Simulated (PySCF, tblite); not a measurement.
# C5H13OPSi: infrared bands, NMR shifts, electronic excitations and core binding energies in gas and solvents, part 2 of 3

tblite 0.8.0 and PySCF 2.14.0. Atoms count from 0. The steps go on from the part before.

## (6) TDDFT and polarisability: CAM-B3LYP/def2-SVPD

What the job is given:

```
{"job": {"kind": "uv", "xc": "CAM-B3LYP", "basis": "def2-SVPD", "ip": true}, "charge": 0, "multiplicity": 1}
C      1.752837    -0.847411     1.385186
O      0.701328    -0.896589     0.471159
C      0.854367    -0.119863    -0.692820
C      0.756843     1.380548    -0.417332
C     -0.682627     1.705738    -0.003084
P     -1.810292     0.440280    -0.855691
Si    -2.220757    -0.926816     0.920154
C     -0.327866    -0.456166    -1.585077
H      2.716442    -1.125586     0.914331
H      1.530997    -1.571597     2.181212
H      1.872759     0.148629     1.850607
H      1.820329    -0.369069    -1.179143
H      1.017110     1.910217    -1.348258
H      1.486446     1.709828     0.339764
H     -0.809283     1.651390     1.088126
H     -0.972750     2.721022    -0.310755
H     -3.684722    -0.838290     1.233690
H     -1.488584    -0.526326     2.161081
H     -1.933394    -2.349738     0.564734
H     -0.491751    -1.541540    -1.648704
H     -0.159877    -0.076018    -2.604813
```

Level: TDDFT CAM-B3LYP/def2-SVPD, vertical, gas phase, core orbitals frozen in the response.

Log:

```text
coarse grid: 17824 points
cycle   1  E = -903.6965482539  dE =  8.528e-01  |g| = 5.570e-01  |ddm| = 6.791e+00
cycle   2  E = -903.6785603938  dE =  1.799e-02  |g| = 6.844e-01  |ddm| = 1.812e+00
cycle   3  E = -903.7632070511  dE = -8.465e-02  |g| = 6.316e-02  |ddm| = 9.469e-01
cycle   4  E = -903.7639601190  dE = -7.531e-04  |g| = 2.693e-02  |ddm| = 1.463e-01
cycle   5  E = -903.7641415907  dE = -1.815e-04  |g| = 6.443e-03  |ddm| = 6.571e-02
cycle   6  E = -903.7641533176  dE = -1.173e-05  |g| = 1.326e-03  |ddm| = 1.729e-02
cycle   7  E = -903.7641538375  dE = -5.200e-07  |g| = 5.742e-04  |ddm| = 4.723e-03
final grid: 160936 points
cycle   8  E = -903.8992999189  dE = -4.345e-05  |g| = 3.152e-03  |ddm| = 1.154e-01
cycle   9  E = -903.8993001719  dE = -2.531e-07  |g| = 3.286e-03  |ddm| = 1.448e-02
cycle  10  E = -903.8993023851  dE = -2.213e-06  |g| = 4.141e-04  |ddm| = 4.823e-03
cycle  11  E = -903.8993024145  dE = -2.936e-08  |g| = 2.179e-04  |ddm| = 1.093e-03
cycle  12  E = -903.8993024251  dE = -1.068e-08  |g| = 3.885e-05  |ddm| = 4.600e-04
cycle  13  E = -903.8993024256  dE = -4.195e-10  |g| = 1.242e-05  |ddm| = 1.284e-04
converged SCF energy = -903.8993024256

Static polarisability (au): isotropic 116.076, principal 104.622 116.582 127.024

Singlet excitations
state   eV       nm        f      main configurations
  1   5.3741    230.7   0.01033   H->L+1 0.87
  2   6.0464    205.1   0.11844   H->L+2 0.59, H->L 0.20
  3   6.5179    190.2   0.02949   H->L+4 0.28, H->L 0.22, H->L+2 0.21
  4   6.6552    186.3   0.04308   H->L+3 0.48, H->L 0.38
  5   7.1535    173.3   0.01419   H-1->L+1 0.50, H-2->L+1 0.19
  6   7.1726    172.9   0.04668   H->L+4 0.24, H-1->L 0.18, H->L+3 0.15
  7   7.2805    170.3   0.05213   H-1->L 0.60, H-1->L+1 0.11
  8   7.4609    166.2   0.05336   H->L+7 0.38, H->L+5 0.30
  9   7.5142    165.0   0.01116   H->L+6 0.30, H->L+4 0.24, H->L+5 0.23
 10   7.5480    164.3   0.02477   H-1->L+2 0.63, H->L+7 0.15

Triplet excitations (Tamm-Dancoff, eV): 4.6961 5.0894 6.1073 6.4203
Vertical ionisation energy (delta-SCF) = 8.3038 eV
```

Wall time 3.2 min (1 thread of Arm Neoverse V2, shared host); peak memory 1.3 GiB.

Frontier orbitals and where they lie:

| orbital | eV | atoms |
| --- | --- | --- |
| HOMO−3 | -10.11 | C4 16 %, P5 15 %, O1 13 % |
| HOMO−2 | -9.70 | P5 19 %, O1 18 %, Si6 17 % |
| HOMO−1 | -8.98 | O1 38 %, P5 9 %, C2 8 % |
| HOMO | -7.69 | P5 59 %, Si6 11 %, C7 8 % |
| LUMO | 1.12 | C0 14 %, C3 9 %, Si6 7 % |
| LUMO+1 | 1.20 | P5 27 %, Si6 26 %, C4 11 % |
| LUMO+2 | 1.30 | Si6 26 %, P5 21 %, H17 9 % |

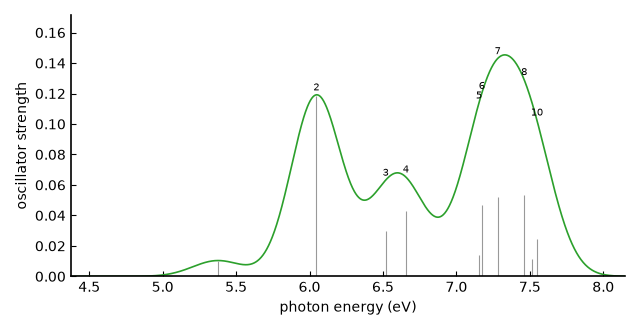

Absorption spectrum from the 10 singlet states computed; above the last one it falls off for lack of states. Lines are broadened to a width of 0.40 eV (Gaussian).

Ground-state properties from the same run:

| property | computed |
| --- | --- |
| dipole moment (D) | 3.08 |
| polarisability (Å³) | 17.20 |
| HOMO–LUMO gap (eV) | 8.81 |
| −ε(HOMO) (eV) | 7.69 |

## (7) NMR shieldings: wB97X-D/pcSseg-1

Settings changed since step 6:

```diff
@@ -1,2 +1,2 @@
-{"job": {"kind": "uv", "xc": "CAM-B3LYP", "basis": "def2-SVPD", "ip": true}, "charge": 0, "multiplicity": 1}
+{"job": {"kind": "nmr", "xc": "wB97X-D", "basis": "pcSseg-1", "pop": false}, "charge": 0, "multiplicity": 1}
 C      1.752837    -0.847411     1.385186
```

With the program's defaults for keys left out, this is: GIAO wB97X-D/pcSseg-1 NMR shielding, non-relativistic, gas phase.

Log:

```text
coarse grid: 17824 points
cycle   1  E = -904.1226573669  dE =  9.710e-01  |g| = 5.815e-01  |ddm| = 3.967e+00
cycle   2  E = -904.1215155486  dE =  1.142e-03  |g| = 6.489e-01  |ddm| = 9.212e-01
cycle   3  E = -904.1913541113  dE = -6.984e-02  |g| = 5.715e-02  |ddm| = 4.836e-01
cycle   4  E = -904.1920583612  dE = -7.042e-04  |g| = 2.176e-02  |ddm| = 8.182e-02
cycle   5  E = -904.1921791342  dE = -1.208e-04  |g| = 5.573e-03  |ddm| = 3.363e-02
cycle   6  E = -904.1921892071  dE = -1.007e-05  |g| = 1.191e-03  |ddm| = 1.054e-02
cycle   7  E = -904.1921898603  dE = -6.532e-07  |g| = 5.211e-04  |ddm| = 3.939e-03
final grid: 160936 points
cycle   8  E = -904.2597805366  dE = -1.841e-04  |g| = 5.444e-03  |ddm| = 4.816e-02
cycle   9  E = -904.2597844544  dE = -3.918e-06  |g| = 4.793e-03  |ddm| = 1.176e-02
cycle  10  E = -904.2597887222  dE = -4.268e-06  |g| = 8.624e-04  |ddm| = 3.937e-03
cycle  11  E = -904.2597888700  dE = -1.478e-07  |g| = 4.285e-04  |ddm| = 1.323e-03
cycle  12  E = -904.2597889100  dE = -3.999e-08  |g| = 6.479e-05  |ddm| = 6.177e-04
cycle  13  E = -904.2597889113  dE = -1.312e-09  |g| = 2.692e-05  |ddm| = 1.645e-04
cycle  14  E = -904.2597889115  dE = -2.444e-10  |g| = 8.230e-06  |ddm| = 5.093e-05
converged SCF energy = -904.2597889115

GIAO shielding tensors (ppm)
atom      isotropic    diamagn.    paramagn.     s11        s22        s33       span
  0 C      130.413     243.276    -112.862     99.386    109.807    182.047     82.661
  1 O      298.216     401.174    -102.958    263.686    285.932    345.030     81.344
  2 C      100.834     245.508    -144.674     87.001     88.060    127.441     40.441
  3 C      153.574     250.160     -96.586    121.681    165.515    173.526     51.845
  4 C      161.266     251.739     -90.473    136.721    165.307    181.769     45.048
  5 P      441.860     966.092    -524.232    323.203    439.249    563.127    239.924
  6 Si     394.849     878.772    -483.922    332.657    388.211    463.680    131.023
  7 C      149.178     252.641    -103.462    129.505    144.642    173.388     43.883
  8 H       28.551      28.767      -0.216     24.223     25.497     35.932     11.709
  9 H       27.849      29.045      -1.196     23.425     25.349     34.774     11.348
 10 H       28.210      30.527      -2.316     23.423     26.477     34.730     11.307
 11 H       27.760      32.147      -4.387     24.494     26.052     32.734      8.240
 12 H       30.503      31.871      -1.368     25.110     27.568     38.830     13.720
 13 H       28.999      31.894      -2.895     24.388     27.412     35.195     10.807
 14 H       29.908      32.095      -2.188     25.791     27.674     36.258     10.467
 15 H       29.473      29.883      -0.409     23.710     27.049     37.661     13.951
 16 H       27.282      28.232      -0.950     23.309     24.976     33.562     10.253
 17 H       27.694      29.925      -2.231     23.730     27.793     31.558      7.829
 18 H       27.317      29.210      -1.893     23.766     25.724     32.462      8.696
 19 H       29.664      31.691      -2.028     26.038     26.542     36.410     10.372
 20 H       29.789      31.159      -1.370     24.396     26.968     38.002     13.606
```

Run time: 52 s. Hardware: 1 thread of Arm Neoverse V2, shared host; peak memory 1.1 GiB.

In short: δ C2 83.7, C0 54.1, C7 35.4, C3 31.0, H16 3.95, H11 3.62 ppm (means over like atoms).

## (8) Core-electron binding energies: SCAN, X2C

Settings changed since step 7:

```diff
@@ -1,2 +1,2 @@
-{"job": {"kind": "nmr", "xc": "wB97X-D", "basis": "pcSseg-1", "pop": false}, "charge": 0, "multiplicity": 1}
+{"job": {"kind": "xps"}, "charge": 0, "multiplicity": 1}
 C      1.752837    -0.847411     1.385186
```

Method: delta-SCF UKS SCAN, pcX-2 on the ionised atom, pcseg-1 elsewhere, spin-free X2C.

Log:

```text
ground state, core basis on atom 0 (C), 216 functions
  cycle   1  E = -905.55097888  |g| = 6.24e-01
  cycle   2  E = -905.39371545  |g| = 1.05e+00
  cycle   3  E = -905.63987476  |g| = 1.37e-01
  cycle   4  E = -905.64328407  |g| = 5.49e-02
  cycle   5  E = -905.64392652  |g| = 1.72e-02
  cycle   6  E = -905.64400386  |g| = 5.78e-03
  cycle   7  E = -905.64400989  |g| = 1.12e-03
  cycle   8  E = -905.64401265  |g| = 2.99e-04
  E(ground) = -905.71319407 Eh
hole in C 1s of atom 0
  cycle   1  E = -894.35112654  |g| = 1.50e+00
  cycle   2  E = -891.63771707  |g| = 2.46e+00
  cycle   3  E = -894.48763534  |g| = 9.08e-01
  cycle   4  E = -894.83723652  |g| = 4.15e-01
  cycle   5  E = -894.89584364  |g| = 1.59e-01
  cycle   6  E = -894.90324757  |g| = 6.10e-02
  cycle   7  E = -894.90553338  |g| = 1.06e-02
  cycle   8  E = -894.90559758  |g| = 5.61e-03
  cycle   9  E = -894.90561981  |g| = 2.37e-03
  cycle  10  E = -894.90562527  |g| = 1.37e-03
  cycle  11  E = -894.90562601  |g| = 6.98e-04
  cycle  12  E = -894.90562651  |g| = 2.19e-04
  E(ion) = -894.97337742 Eh   <S^2> = 0.7723   hole on atom = 1.000   binding energy = 292.245 eV
ground state, core basis on atom 1 (O), 216 functions
  cycle   1  E = -905.67108723  |g| = 9.47e-02
  cycle   2  E = -905.67079424  |g| = 4.82e-02
  cycle   3  E = -905.67067314  |g| = 5.59e-02
  cycle   4  E = -905.67124497  |g| = 5.79e-03
  cycle   5  E = -905.67125420  |g| = 5.14e-04
  cycle   6  E = -905.67125329  |g| = 1.43e-04
  E(ground) = -905.73960223 Eh
hole in O 1s of atom 1
  cycle   1  E = -885.05697337  |g| = 2.23e+00
  cycle   2  E = -882.32391593  |g| = 2.85e+00
  cycle   3  E = -885.30022616  |g| = 9.99e-01
  cycle   4  E = -885.83544926  |g| = 3.36e-01
  cycle   5  E = -885.87714656  |g| = 1.44e-01
  cycle   6  E = -885.88803294  |g| = 4.28e-02
  cycle   7  E = -885.88900877  |g| = 7.58e-03
  cycle   8  E = -885.88902865  |g| = 3.76e-03
  cycle   9  E = -885.88903562  |g| = 1.09e-03
  cycle  10  E = -885.88903693  |g| = 3.01e-04
  E(ion) = -885.95663863 Eh   <S^2> = 0.7620   hole on atom = 1.000   binding energy = 538.322 eV
ground state, core basis on atom 2 (C), 216 functions
  cycle   1  E = -905.64597510  |g| = 7.28e-02
  cycle   2  E = -905.64503478  |g| = 8.53e-02
  cycle   3  E = -905.64620939  |g| = 2.79e-02
  cycle   4  E = -905.64635463  |g| = 3.85e-03
  cycle   5  E = -905.64635777  |g| = 6.93e-04
  cycle   6  E = -905.64635823  |g| = 2.07e-04
  E(ground) = -905.71551666 Eh
hole in C 1s of atom 2
  cycle   1  E = -894.34079746  |g| = 1.52e+00
  cycle   2  E = -891.12443300  |g| = 2.77e+00
  cycle   3  E = -894.57631694  |g| = 8.19e-01
  cycle   4  E = -894.83443864  |g| = 4.60e-01
  cycle   5  E = -894.90805858  |g| = 1.47e-01
  cycle   6  E = -894.91480582  |g| = 5.51e-02
  cycle   7  E = -894.91663636  |g| = 1.05e-02
  cycle   8  E = -894.91670338  |g| = 5.46e-03
  cycle   9  E = -894.91672201  |g| = 2.75e-03
  cycle  10  E = -894.91672949  |g| = 1.34e-03
  cycle  11  E = -894.91673110  |g| = 5.90e-04
  cycle  12  E = -894.91673083  |g| = 2.29e-04
  E(ion) = -894.98464623 Eh   <S^2> = 0.7749   hole on atom = 1.000   binding energy = 292.002 eV
ground state, core basis on atom 3 (C), 216 functions
  cycle   1  E = -905.64301742  |g| = 5.86e-02
  cycle   2  E = -905.64297786  |g| = 2.31e-02
  cycle   3  E = -905.64299676  |g| = 2.11e-02
  cycle   4  E = -905.64310252  |g| = 2.16e-03
  cycle   5  E = -905.64310372  |g| = 7.20e-04
  cycle   6  E = -905.64310393  |g| = 9.68e-05
  E(ground) = -905.71302693 Eh
hole in C 1s of atom 3
  cycle   1  E = -894.38835598  |g| = 1.52e+00
  cycle   2  E = -893.28067625  |g| = 2.09e+00
  cycle   3  E = -894.87977316  |g| = 4.31e-01
  cycle   4  E = -894.92247736  |g| = 3.11e-01
  cycle   5  E = -894.96172646  |g| = 7.53e-02
  cycle   6  E = -894.96351742  |g| = 2.70e-02
  cycle   7  E = -894.96386554  |g| = 8.44e-03
  cycle   8  E = -894.96390802  |g| = 2.98e-03
  cycle   9  E = -894.96391569  |g| = 1.56e-03
  cycle  10  E = -894.96391653  |g| = 8.30e-04
  cycle  11  E = -894.96391750  |g| = 2.89e-04
  E(ion) = -895.03272577 Eh   <S^2> = 0.7700   hole on atom = 1.000   binding energy = 290.626 eV
ground state, core basis on atom 4 (C), 216 functions
  cycle   1  E = -905.64366457  |g| = 5.83e-02
  cycle   2  E = -905.64361491  |g| = 2.34e-02
  cycle   3  E = -905.64363727  |g| = 2.14e-02
  cycle   4  E = -905.64374931  |g| = 2.78e-03
  cycle   5  E = -905.64375232  |g| = 4.82e-04
  E(ground) = -905.71345668 Eh
hole in C 1s of atom 4
  cycle   1  E = -894.38917512  |g| = 1.52e+00
  cycle   2  E = -893.33112552  |g| = 2.04e+00
  cycle   3  E = -894.90452230  |g| = 3.87e-01
  cycle   4  E = -894.96256797  |g| = 1.62e-01
  cycle   5  E = -894.97570843  |g| = 6.91e-02
  cycle   6  E = -894.97788856  |g| = 1.96e-02
  cycle   7  E = -894.97803963  |g| = 8.39e-03
  cycle   8  E = -894.97807332  |g| = 3.42e-03
  cycle   9  E = -894.97808109  |g| = 1.45e-03
  cycle  10  E = -894.97808117  |g| = 8.75e-04
  cycle  11  E = -894.97808206  |g| = 2.64e-04
  E(ion) = -895.04669589 Eh   <S^2> = 0.7729   hole on atom = 1.000   binding energy = 290.257 eV
ground state, core basis on atom 5 (P), 227 functions
  cycle   1  E = -905.75903700  |g| = 3.40e-01
  cycle   2  E = -905.75877120  |g| = 4.52e-02
  cycle   3  E = -905.75797319  |g| = 7.05e-02
  cycle   4  E = -905.75939534  |g| = 5.60e-03
  cycle   5  E = -905.75939865  |g| = 3.54e-03
  cycle   6  E = -905.75939994  |g| = 3.32e-04
  E(ground) = -905.79890815 Eh
hole in P 1s of atom 5
  cycle   1  E = -825.61751986  |g| = 4.72e+00
  cycle   2  E = -823.75571524  |g| = 2.72e+00
  cycle   3  E = -818.88789960  |g| = 3.21e+00
  cycle   4  E = -826.65960673  |g| = 4.92e-01
  cycle   5  E = -826.73147634  |g| = 3.33e-01
  cycle   6  E = -826.78464994  |g| = 7.14e-02
  cycle   7  E = -826.78613412  |g| = 4.57e-02
  cycle   8  E = -826.78722450  |g| = 7.53e-03
  cycle   9  E = -826.78725104  |g| = 1.64e-03
  cycle  10  E = -826.78725421  |g| = 6.25e-04
  cycle  11  E = -826.78725412  |g| = 3.51e-04
  E(ion) = -826.82764830 Eh   <S^2> = 0.7524   hole on atom = 1.000   binding energy = 2148.917 eV
hole in P 2p of atom 5
  cycle   1  E = -900.35652775  |g| = 1.40e+00
  cycle   2  E = -898.30114699  |g| = 1.96e+00
  cycle   3  E = -900.28212170  |g| = 9.65e-01
  cycle   4  E = -900.73666894  |g| = 2.05e-01
  cycle   5  E = -900.75208491  |g| = 1.79e-01
  cycle   6  E = -900.76558775  |g| = 2.92e-02
  cycle   7  E = -900.76586835  |g| = 1.55e-02
  cycle   8  E = -900.76599045  |g| = 3.63e-03
  cycle   9  E = -900.76599890  |g| = 1.82e-03
  cycle  10  E = -900.76599989  |g| = 6.80e-04
  cycle  11  E = -900.76599892  |g| = 3.25e-04
  E(ion) = -900.81598826 Eh   <S^2> = 0.7537   hole on atom = 1.002   binding energy = 135.592 eV
  2p3/2 = 135.374 eV   2p1/2 = 136.267 eV
ground state, core basis on atom 6 (Si), 227 functions
  cycle   1  E = -905.73454414  |g| = 2.89e-01
  cycle   2  E = -905.73408706  |g| = 6.23e-02
  cycle   3  E = -905.73328642  |g| = 7.56e-02
  cycle   4  E = -905.73518906  |g| = 9.96e-03
  cycle   5  E = -905.73520285  |g| = 3.40e-03
  cycle   6  E = -905.73520974  |g| = 3.44e-04
  E(ground) = -905.76342419 Eh
hole in Si 1s of atom 6
  cycle   1  E = -836.82215270  |g| = 4.35e+00
  cycle   2  E = -836.54532766  |g| = 2.27e+00
  cycle   3  E = -837.18231695  |g| = 9.64e-01
  cycle   4  E = -837.78733439  |g| = 3.97e-01
  cycle   5  E = -837.88371434  |g| = 1.55e-01
  cycle   6  E = -837.89484104  |g| = 6.16e-02
  cycle   7  E = -837.89634324  |g| = 2.39e-02
  cycle   8  E = -837.89656766  |g| = 7.56e-03
  cycle   9  E = -837.89659185  |g| = 2.31e-03
  cycle  10  E = -837.89659583  |g| = 8.10e-04
  cycle  11  E = -837.89659517  |g| = 3.35e-04
  E(ion) = -837.93279724 Eh   <S^2> = 0.7529   hole on atom = 1.000   binding energy = 1845.765 eV
hole in Si 2p of atom 6
  cycle   1  E = -901.48103782  |g| = 1.23e+00
  cycle   2  E = -901.13590278  |g| = 1.23e+00
  cycle   3  E = -901.72419475  |g| = 3.54e-01
  cycle   4  E = -901.80749702  |g| = 1.39e-01
  cycle   5  E = -901.81779484  |g| = 5.99e-02
  cycle   6  E = -901.81962597  |g| = 1.47e-02
  cycle   7  E = -901.81971376  |g| = 6.46e-03
  cycle   8  E = -901.81972890  |g| = 2.57e-03
  cycle   9  E = -901.81973289  |g| = 6.62e-04
  cycle  10  E = -901.81973372  |g| = 4.70e-04
  E(ion) = -901.85935059 Eh   <S^2> = 0.7534   hole on atom = 1.002   binding energy = 106.235 eV
  2p3/2 = 106.020 eV   2p1/2 = 106.643 eV
ground state, core basis on atom 7 (C), 216 functions
  cycle   1  E = -905.64340537  |g| = 5.98e-02
  cycle   2  E = -905.64336089  |g| = 2.59e-02
  cycle   3  E = -905.64341266  |g| = 2.30e-02
  cycle   4  E = -905.64356660  |g| = 4.84e-03
  cycle   5  E = -905.64357245  |g| = 1.06e-03
  cycle   6  E = -905.64357289  |g| = 1.53e-04
  E(ground) = -905.71334529 Eh
hole in C 1s of atom 7
  cycle   1  E = -894.38980395  |g| = 1.52e+00
  cycle   2  E = -893.33674800  |g| = 2.04e+00
  cycle   3  E = -894.90254954  |g| = 3.93e-01
  cycle   4  E = -894.95925234  |g| = 1.87e-01
  cycle   5  E = -894.97553447  |g| = 7.48e-02
  cycle   6  E = -894.97766524  |g| = 2.08e-02
  cycle   7  E = -894.97783821  |g| = 8.44e-03
  cycle   8  E = -894.97787306  |g| = 3.45e-03
  cycle   9  E = -894.97788298  |g| = 1.35e-03
  cycle  10  E = -894.97788227  |g| = 9.26e-04
  cycle  11  E = -894.97788323  |g| = 2.51e-04
  E(ion) = -895.04646425 Eh   <S^2> = 0.7721   hole on atom = 1.000   binding energy = 290.261 eV
```

Wall time 3.5 min (1 thread of Arm Neoverse V2, shared host); peak memory 0.66 GiB.

Binding energies by hole, beside the orbital energy of the ground state; the difference holds orbital relaxation and, for a density functional, its self-interaction error:

| hole | stands for | environment | ΔSCF (eV; 2p as the shell's mean) | −ε (eV) | ⟨S²⟩ |
| --- | --- | --- | --- | --- | --- |
| C1s on C0 | C0 | methyl carbon bonded to O | 292.25 | 274.9 | 0.772 |
| O1s on O1 | O1 | ether oxygen | 538.32 | 516.9 | 0.762 |
| C1s on C2 | C2 | sp3 CH bonded to O | 292.00 | 275.3 | 0.775 |
| C1s on C3 | C3 | sp3 CH2 in a ring | 290.63 | 273.9 | 0.770 |
| C1s on C4 | C4 | sp3 CH2 bonded to P | 290.26 | 273.9 | 0.773 |
| P1s on P5 | P5 | phosphorus bonded to 2 C, Si, in a 5-membered ring | 2148.92 | 2092.3 | 0.752 |
| P2p on P5 | P5 | phosphorus bonded to 2 C, Si, in a 5-membered ring | 135.67 | 125.2 | 0.754 |
| Si1s on Si6 | Si6 | silicon bonded to P, 3 H | 1845.77 | 1793.0 | 0.753 |
| Si2p on Si6 | Si6 | silicon bonded to P, 3 H | 106.23 | 95.8 | 0.753 |
| C1s on C7 | C7 | sp3 CH2 bonded to P | 290.26 | 273.9 | 0.772 |

With the spin-orbit splitting: P5 2p3/2 135.37, 2p1/2 136.27 eV; Si6 2p3/2 106.02, 2p1/2 106.64 eV. The table gives each 2p level as the mean over the whole 2p shell (two parts 2p3/2, one part 2p1/2), which differs a little from the single hole in the log.

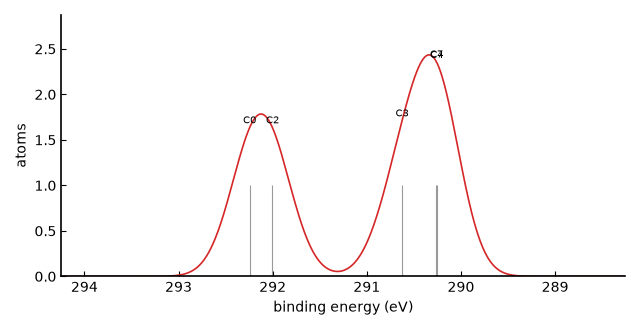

The C1s photoelectron lines, weighted by the number of atoms. Lines are broadened to a width of 0.60 eV (Gaussian).

## (9) Nuclear shieldings: PBE0/pcSseg-1 in acetonitrile

Settings changed since step 8:

```diff
@@ -1,2 +1,2 @@
-{"job": {"kind": "xps"}, "charge": 0, "multiplicity": 1}
+{"job": {"kind": "nmr", "xc": "PBE0", "basis": "pcSseg-1", "solvent": "acetonitrile", "pop": true}, "charge": 0, "multiplicity": 1}
 C      1.752837    -0.847411     1.385186
```

Method: GIAO PBE0/pcSseg-1 NMR shielding, non-relativistic, IEF-PCM acetonitrile.

Log:

```text
coarse grid: 17824 points
cycle   1  E = -903.6678943203  dE =  7.104e-01  |g| = 5.514e-01  |ddm| = 4.013e+00
cycle   2  E = -903.6162827288  dE =  5.161e-02  |g| = 7.667e-01  |ddm| = 1.183e+00
cycle   3  E = -903.7289242619  dE = -1.126e-01  |g| = 7.144e-02  |ddm| = 7.636e-01
cycle   4  E = -903.7296672738  dE = -7.430e-04  |g| = 3.048e-02  |ddm| = 7.203e-02
cycle   5  E = -903.7298709628  dE = -2.037e-04  |g| = 7.057e-03  |ddm| = 3.067e-02
cycle   6  E = -903.7298818629  dE = -1.090e-05  |g| = 2.150e-03  |ddm| = 8.552e-03
cycle   7  E = -903.7298829051  dE = -1.042e-06  |g| = 3.576e-04  |ddm| = 2.192e-03
final grid: 160936 points
cycle   8  E = -903.7895191599  dE = -3.933e-05  |g| = 1.141e-02  |ddm| = 3.501e-02
cycle   9  E = -903.7894951417  dE =  2.402e-05  |g| = 1.605e-02  |ddm| = 1.932e-02
cycle  10  E = -903.7895458178  dE = -5.068e-05  |g| = 1.130e-03  |ddm| = 1.161e-02
cycle  11  E = -903.7895460853  dE = -2.675e-07  |g| = 2.292e-04  |ddm| = 1.251e-03
cycle  12  E = -903.7895460955  dE = -1.014e-08  |g| = 8.178e-05  |ddm| = 3.109e-04
cycle  13  E = -903.7895460969  dE = -1.435e-09  |g| = 2.651e-05  |ddm| = 9.840e-05
cycle  14  E = -903.7895460971  dE = -1.662e-10  |g| = 2.915e-06  |ddm| = 2.628e-05
converged SCF energy = -903.7895460971

GIAO shielding tensors (ppm)
atom      isotropic    diamagn.    paramagn.     s11        s22        s33       span
  0 C      131.001     243.681    -112.679     99.402    109.634    183.967     84.565
  1 O      295.575     400.654    -105.079    260.102    281.767    344.857     84.754
  2 C      100.027     245.501    -145.474     86.584     87.160    126.338     39.754
  3 C      153.492     249.866     -96.374    119.970    166.693    173.813     53.843
  4 C      160.040     251.623     -91.584    133.476    164.343    182.300     48.824
  5 P      450.065     966.640    -516.575    333.197    452.384    564.613    231.417
  6 Si     396.291     879.111    -482.820    333.218    389.256    466.398    133.179
  7 C      148.232     252.556    -104.324    126.301    144.916    173.479     47.178
  8 H       28.255      28.366      -0.111     23.887     25.121     35.757     11.870
  9 H       27.714      28.826      -1.112     23.249     25.161     34.734     11.485
 10 H       27.905      29.952      -2.046     23.091     26.121     34.505     11.414
 11 H       27.327      31.719      -4.392     24.033     25.498     32.449      8.416
 12 H       30.133      31.425      -1.292     24.605     27.130     38.663     14.058
 13 H       28.576      31.302      -2.726     23.839     26.933     34.955     11.116
 14 H       29.588      31.593      -2.005     25.346     27.388     36.028     10.682
 15 H       29.172      29.687      -0.514     23.282     26.798     37.437     14.154
 16 H       27.278      28.539      -1.261     23.281     24.996     33.557     10.276
 17 H       27.524      29.715      -2.191     23.541     27.580     31.451      7.910
 18 H       27.245      29.275      -2.030     23.682     25.607     32.445      8.763
 19 H       29.486      31.499      -2.013     25.703     26.458     36.296     10.593
 20 H       29.333      30.778      -1.445     23.822     26.441     37.737     13.916
```

Wall time 46 s (1 thread of Arm Neoverse V2, shared host); peak memory 1.2 GiB.

This run: δ C2 85.4, C0 54.5, C7 37.2, C3 32.0, H11 3.91, H16 3.89 ppm (means over like atoms).

(Part 2 of 3 ends here.)
